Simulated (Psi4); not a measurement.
# Geometry relaxation of BF (charge +1) (part 1 of 4)

The run: geometry relaxation of BF (13768-60-0), charge +1, multiplicity 2. Method and program: wB97X-D/6-31G*, UKS (Psi4 1.11).

The geometry was optimised with wB97X-D/6-31G*.

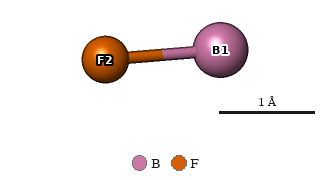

**Figure 1.** The input geometry (ball-and-stick view, seen at an oblique angle; atoms are numbered from 1 in the order of the input). Bond lengths as drawn: B–F 1.27 Å.

## Key numbers

- outcome: converged
- total energy: −124.226196 hartree
- dispersion energy: −0.000002 hartree
- basis functions: 30
- ⟨S²⟩: 0.755
- hardware: 1 thread of Intel Xeon @ 2.50GHz (Skylake/Cascade Lake), 12 GiB of memory available, shared host
- wall time: 13 s
- peak memory: 0.26 GiB

## Input file (calc.py)
```python
import psi4

psi4.set_memory(1600000000)
psi4.set_num_threads(1)
psi4.core.set_output_file('output.dat', False)

mol = psi4.geometry("""
1 2
B
F 1 1.274568
units angstrom
symmetry c1
""")

psi4.set_options({
    'reference': 'uks',
})

result, w = psi4.optimize("wb97x-d/6-31G*", molecule=mol, return_wfn=True)
print(f'wb97x-d/6-31G* energy: {result:.10f} Eh')
print(mol.to_string(dtype='xyz', units='Angstrom'))
for k, v in sorted(psi4.core.scalar_variables().items()):
    print(f'{k:45s} {v:18.10f}')
```

Launched with:
```bash
python calc.py
```

## The program's output
```
gradient() will perform analytic gradient computation.

   => Loading Basis Set <=

    Name: 6-31G*
    Role: ORBITAL
    Keyword: BASIS

   => WB97X-D: Empirical Dispersion <=

    Chai and Head-Gordon Dispersion Correction

        s6 =       1.000000

         ---------------------------------------------------------
                                   SCF
                              UKS Reference
                        1 Threads,   1525 MiB Core
         ---------------------------------------------------------

  ==> Geometry <==

    Molecular point group: c1
    Full point group: C_inf_v

    Geometry (in Angstrom), charge = 1, multiplicity = 2:

       Center              X                  Y                   Z               Mass
    ------------   -----------------  -----------------  -----------------  -----------------
         B            0.000000000000     0.000000000000    -0.806951210685    11.009305360000
         F            0.000000000000     0.000000000000     0.467616789315    18.998403162730

  Running in c1 symmetry.

  Rotational constants: A = ************  B =      1.48877  C =      1.48877 [cm^-1]
  Rotational constants: A = ************  B =  44632.06629  C =  44632.06629 [MHz]
  Nuclear repulsion =   18.683173028155423

  Charge       = 1
  Multiplicity = 2
  Electrons    = 13
  Nalpha       = 7
  Nbeta        = 6

  ==> Algorithm <==

  SCF Algorithm Type is DF.
  DIIS enabled.
  MOM disabled.
  Fractional occupation disabled.
  Guess Type is SAD.
  Energy threshold   = 1.00e-08
  Density threshold  = 1.00e-08
  Integral threshold = 1.00e-12

  ==> Primary Basis <==

  Basis Set: 6-31G*
    Blend: 6-31G*
    Number of shells: 12
    Number of basis functions: 30
    Number of Cartesian functions: 30
    Spherical Harmonics?: false
    Max angular momentum: 2

  ==> DFT Potential <==

   => LibXC <=

    Version 7.1.2

   => Composite Functional: WB97X-D <=

    wB97X-D Hyb-GGA Exchange-Correlation Functional

    Deriv               =              1
    GGA                 =           TRUE
    Meta                =          FALSE

    Exchange Hybrid     =           TRUE
    MP2 Hybrid          =          FALSE

   => Exchange-Correlation Functionals <=

    1.0000   wB97X-D range-separated functional

   => Exact (HF) Exchange <=

    0.7780            HF,LR [omega = 0.2000]
    0.2220               HF

   => LibXC Density Thresholds  <==

    XC_HYB_GGA_XC_WB97X_D:  1.00E-14

   => Molecular Quadrature <=

    Radial Scheme          =       TREUTLER
    Pruning Scheme         =           NONE
    Nuclear Scheme         =       TREUTLER

    Blocking Scheme        =         OCTREE
    BS radius alpha        =              1
    Pruning alpha          =              1
    Radial Points          =             75
    Spherical Points       =            302
    Total Points           =          42956
    Total Blocks           =            382
    Max Points             =            256
    Max Functions          =             30
    Weights Tolerance      =       1.00E-15

   => Loading Basis Set <=

    Name: (6-31G* AUX)
    Role: JKFIT
    Keyword: DF_BASIS_SCF

  ==> Integral Setup <==

  DFHelper Memory: AOs need 0.004 GiB; user supplied 1.082 GiB.
  SCF_SUBTYPE=INCORE selected. In-core MEM_DF algorithm will be used.
  Using in-core AOs.

  ==> MemDFJK: Density-Fitted J/K Matrices <==

    J tasked:                   Yes
    K tasked:                   Yes
    wK tasked:                  Yes
    Omega:                2.000E-01
    Memory [MiB]:              1107
    Algorithm:                 Core
    Schwarz Cutoff:           1E-12
    Mask sparsity (%):       0.0000
    Fitting Condition:        1E-10

   => Auxiliary Basis Set <=

  Basis Set: (6-31G* AUX)
    Blend: CC-PVDZ-JKFIT
    Number of shells: 48
    Number of basis functions: 162
    Number of Cartesian functions: 162
    Spherical Harmonics?: false
    Max angular momentum: 3

  Cached 100.0% of DFT collocation blocks in 0.036 [GiB].

  Minimum eigenvalue in the overlap matrix is 6.3650044485E-03.
  Reciprocal condition number of the overlap matrix is 1.2730730386E-03.
    Using symmetric orthogonalization.

  ==> Pre-Iterations <==

  SCF Guess: Superposition of Atomic Densities via on-the-fly atomic UHF (no occupation information).

   -------------------------
    Irrep   Nso     Nmo
   -------------------------
     A         30      30
   -------------------------
    Total      30      30
   -------------------------

  ==> Iterations <==

                           Total Energy        Delta E     RMS |[F,P]|

   @DF-UKS iter SAD:  -124.05142700011294   -1.24051e+02   0.00000e+00
   @DF-UKS iter   1:  -124.17471573810441   -1.23289e-01   1.00394e-02 DIIS/ADIIS
   @DF-UKS iter   2:  -124.16942861072101    5.28713e-03   1.36165e-02 DIIS/ADIIS
   @DF-UKS iter   3:  -124.22237828585955   -5.29497e-02   1.03824e-03 DIIS/ADIIS
   @DF-UKS iter   4:  -124.22287702741703   -4.98742e-04   2.17163e-04 DIIS/ADIIS
   @DF-UKS iter   5:  -124.22292866842344   -5.16410e-05   6.72067e-05 DIIS
   @DF-UKS iter   6:  -124.22293514575790   -6.47733e-06   2.30799e-05 DIIS
   @DF-UKS iter   7:  -124.22293637084547   -1.22509e-06   7.38240e-06 DIIS
   @DF-UKS iter   8:  -124.22293647114650   -1.00301e-07   7.27685e-07 DIIS
   @DF-UKS iter   9:  -124.22293647183407   -6.87578e-10   1.19264e-07 DIIS
   @DF-UKS iter  10:  -124.22293647184864   -1.45661e-11   1.20763e-08 DIIS
   @DF-UKS iter  11:  -124.22293647184884   -1.98952e-13   2.39264e-09 DIIS
  Energy and wave function converged.

  ==> Post-Iterations <==

   Electrons on quadrature grid:
      Nalpha   =    7.0000003934 ; deviation = 3.934e-07
      Nbeta    =    6.0000004435 ; deviation = 4.435e-07
      Ntotal   =   13.0000008369 ; deviation = 8.369e-07

   @Spin Contamination Metric:   4.931847985E-03
   @S^2 Expected:                7.500000000E-01
   @S^2 Observed:                7.549318480E-01
   @S   Expected:                5.000000000E-01
   @S   Observed:                5.000000000E-01

    Orbital Energies [Eh]
    ---------------------

    Alpha Occupied:

       1A    -25.250359     2A     -7.439736     3A     -1.718642
       4A     -1.023222     5A     -0.922777     6A     -0.922777
       7A     -0.795878

    Alpha Virtual:

       8A     -0.318150     9A     -0.318150    10A     -0.064456
      11A      0.181367    12A      0.181367    13A      0.192983
      14A      0.320153    15A      0.874940    16A      0.890227
      17A      0.890227    18A      0.892307    19A      0.892307
      20A      1.084677    21A      1.084677    22A      1.402632
      23A      1.510378    24A      1.615378    25A      1.615387
      26A      2.083132    27A      2.083132    28A      2.901790
      29A      3.046065    30A      3.901117

    Beta Occupied:

       1A    -25.250548     2A     -7.425474     3A     -1.717653
       4A     -1.013730     5A     -0.923639     6A     -0.923639

    Beta Virtual:

       7A     -0.409000     8A     -0.248810     9A     -0.248810
      10A     -0.019947    11A      0.221390    12A      0.221390
      13A      0.299800    14A      0.356812    15A      0.886452
      16A      0.931104    17A      0.931104    18A      0.957097
      19A      0.957099    20A      1.117344    21A      1.117344
      22A      1.406740    23A      1.593956    24A      1.620262
      25A      1.620271    26A      2.111036    27A      2.111036
      28A      2.956723    29A      3.107763    30A      3.905307

    Final Occupation by Irrep:
              A
    DOCC [     6 ]
    SOCC [     1 ]
    NA   [     7 ]
    NB   [     6 ]

  @DF-UKS Final Energy:  -124.22293647184884

   => Energetics <=

    Nuclear Repulsion Energy =             18.6831730281554229
    One-Electron Energy =                -203.6396433856427848
    Two-Electron Energy =                  70.7001517257043304
    DFT Exchange-Correlation Energy =      -9.9666158142859533
    Empirical Dispersion Energy =          -0.0000020257798337
    VV10 Nonlocal Energy =                  0.0000000000000000
    Total Energy =                       -124.2229364718488398

  UHF NO Occupations:
  HONO-2 :    5  A 1.9987867
  HONO-1 :    6  A 1.9987867
  HONO-0 :    7  A 1.0000000
  LUNO+0 :    8  A 0.0012133
  LUNO+1 :    9  A 0.0012133
  LUNO+2 :   10  A 0.0000369
  LUNO+3 :   11  A 0.0000028

Computation Completed

Properties will be evaluated at   0.000000,   0.000000,   0.000000 [a0]

Properties computed using the SCF density matrix

 Multipole Moments:

 ------------------------------------------------------------------------------------
     Multipole            Electronic (a.u.)      Nuclear  (a.u.)        Total (a.u.)
 ------------------------------------------------------------------------------------

 L = 1.  Multiply by 2.5417464519 to convert [e a0] to [Debye]
 Dipole X            :         -0.0000000            0.0000000           -0.0000000
 Dipole Y            :          0.0000000            0.0000000            0.0000000
 Dipole Z            :         -1.8008994            0.3284250           -1.4724744
 Magnitude           :                                                    1.4724744

 ------------------------------------------------------------------------------------

	total time  =          3 seconds =       0.05 minutes

         ------------------------------------------------------------
                                   SCF GRAD
         ------------------------------------------------------------

  ==> Geometry <==

    Molecular point group: c1
    Full point group: C_inf_v

    Geometry (in Angstrom), charge = 1, multiplicity = 2:

       Center              X                  Y                   Z               Mass
    ------------   -----------------  -----------------  -----------------  -----------------
         B            0.000000000000     0.000000000000    -0.806951210685    11.009305360000
         F            0.000000000000     0.000000000000     0.467616789315    18.998403162730

  Nuclear repulsion =   18.683173028155423

  ==> Basis Set <==

  Basis Set: 6-31G*
    Blend: 6-31G*
    Number of shells: 12
    Number of basis functions: 30
    Number of Cartesian functions: 30
    Spherical Harmonics?: false
    Max angular momentum: 2

  ==> DFJKGrad: Density-Fitted SCF Gradients <==

    Gradient:                    1
    J tasked:                  Yes
    K tasked:                  Yes
    wK tasked:                 Yes
    Omega:               2.000E-01
    Integrals threads:           1
    Memory [MiB]:             1144
    Schwarz Cutoff:          1E-12
    Fitting Condition:       1E-10

   => Auxiliary Basis Set <=

  Basis Set: (6-31G* AUX)
    Blend: CC-PVDZ-JKFIT
    Number of shells: 48
    Number of basis functions: 162
    Number of Cartesian functions: 162
    Spherical Harmonics?: false
    Max angular momentum: 3

   => Molecular Quadrature <=

    Radial Scheme          =       TREUTLER
    Pruning Scheme         =           NONE
    Nuclear Scheme         =       TREUTLER

    Blocking Scheme        =         OCTREE
    BS radius alpha        =              1
    Pruning alpha          =              1
    Radial Points          =             75
    Spherical Points       =            302
    Total Points           =          42956
    Total Blocks           =            382
    Max Points             =            256
    Max Functions          =             30
    Weights Tolerance      =       1.00E-15

  -Total Gradient:
     Atom            X                  Y                   Z
    ------   -----------------  -----------------  -----------------
       1        0.000000000000     0.000000000000    -0.062240082016
       2       -0.000000000000    -0.000000000000     0.062289878795

	total time  =          0 seconds =       0.00 minutes

    			-----------------------------------------

    			 OPTKING 3.0: for geometry optimizations

    			        with contributions from

    			-----------------------------------------

	                            ===> Fragment 1 <==

	 Z (Atomic Numbers)          Masses                          Geom
	       5.000000            11.009305          0.00000000  0.00000000 -1.52491678
	       9.000000            18.998403          0.00000000  0.00000000  0.88366766

	 - Coordinate -           - BOHR/RAD -       - ANG/DEG -
	 R(1,2)           =         2.408584           1.274568

	        --- Internal Coordinate Step in ANG or DEG, aJ/ANG or AJ/DEG ---
	-------------------------------------------------------------------------------
	           Coordinate      Previous         Force          Change          New
	           ----------      --------        ------          ------        ------
	               R(1,2)       1.27457       -0.51298       -0.04376       1.23081
	-------------------------------------------------------------------------------

	                                 ==> Convergence Check <==

	Measures of convergence in internal coordinates in au.

	Criteria marked as inactive (o), active & met (*), and active & unmet ( ).

	----------------------------------------------------------------------------------------------~
	   Step    Total Energy     Delta E     Max Force     RMS Force      Max Disp      RMS Disp   ~
	----------------------------------------------------------------------------------------------~
	  Convergence Criteria     1.00e-06 *    3.00e-04 *             o    1.20e-03 *             o~
	----------------------------------------------------------------------------------------------~
	     1    -124.22293647   -1.24e+02      6.23e-02      6.23e-02 o    8.27e-02      8.27e-02 o  ~
	----------------------------------------------------------------------------------------------

Next Geometry in Ang
	Fragment 1 (Ang)

	    B   0.0000000000   0.0000000000  -0.7850715345
	    F   0.0000000000   0.0000000000   0.4457371132

    Structure for next step:
    Molecular point group: c1
    Full point group: C_inf_v

    Geometry (in Angstrom), charge = 1, multiplicity = 2:

    B
    F             1    1.230809

gradient() will perform analytic gradient computation.

  ==> Geometry <==

    Molecular point group: c1
    Full point group: C_inf_v

    Geometry (in Angstrom), charge = 1, multiplicity = 2:

       Center              X                  Y                   Z               Mass
    ------------   -----------------  -----------------  -----------------  -----------------
         B            0.000000000000     0.000000000000    -0.779246402221    11.009305360000
         F            0.000000000000     0.000000000000     0.451562245482    18.998403162730

  Running in c1 symmetry.

  Rotational constants: A = ************  B =      1.59651  C =      1.59651 [cm^-1]
  Rotational constants: A = ************  B =  47862.12061  C =  47862.12061 [MHz]
  Nuclear repulsion =   19.347422139568387

  Charge       = 1
  Multiplicity = 2
  Electrons    = 13
  Nalpha       = 7
  Nbeta        = 6

  ==> Algorithm <==

  SCF Algorithm Type is DF.
  DIIS enabled.
  MOM disabled.
  Fractional occupation disabled.
  Guess Type is READ.
  Energy threshold   = 1.00e-08
  Density threshold  = 1.00e-08
  Integral threshold = 1.00e-12

   => Molecular Quadrature <=

    Radial Scheme          =       TREUTLER
    Pruning Scheme         =           NONE
    Nuclear Scheme         =       TREUTLER

    Blocking Scheme        =         OCTREE
    BS radius alpha        =              1
    Pruning alpha          =              1
    Radial Points          =             75
    Spherical Points       =            302
    Total Points           =          42943
    Total Blocks           =            386
    Max Points             =            255
    Max Functions          =             30
    Weights Tolerance      =       1.00E-15

   => Loading Basis Set <=

    Name: 6-31G*
    Role: ORBITAL
    Keyword: BASIS

  Reading orbitals from file scr/output.180.npy, no projection.

   => Auxiliary Basis Set <=

  Basis Set: (6-31G* AUX)
    Blend: CC-PVDZ-JKFIT
    Number of shells: 48
    Number of basis functions: 162
    Number of Cartesian functions: 162
    Spherical Harmonics?: false
    Max angular momentum: 3

  Cached 100.0% of DFT collocation blocks in 0.036 [GiB].

  Minimum eigenvalue in the overlap matrix is 6.0017006237E-03.
  Reciprocal condition number of the overlap matrix is 1.1807251824E-03.
    Using symmetric orthogonalization.
```
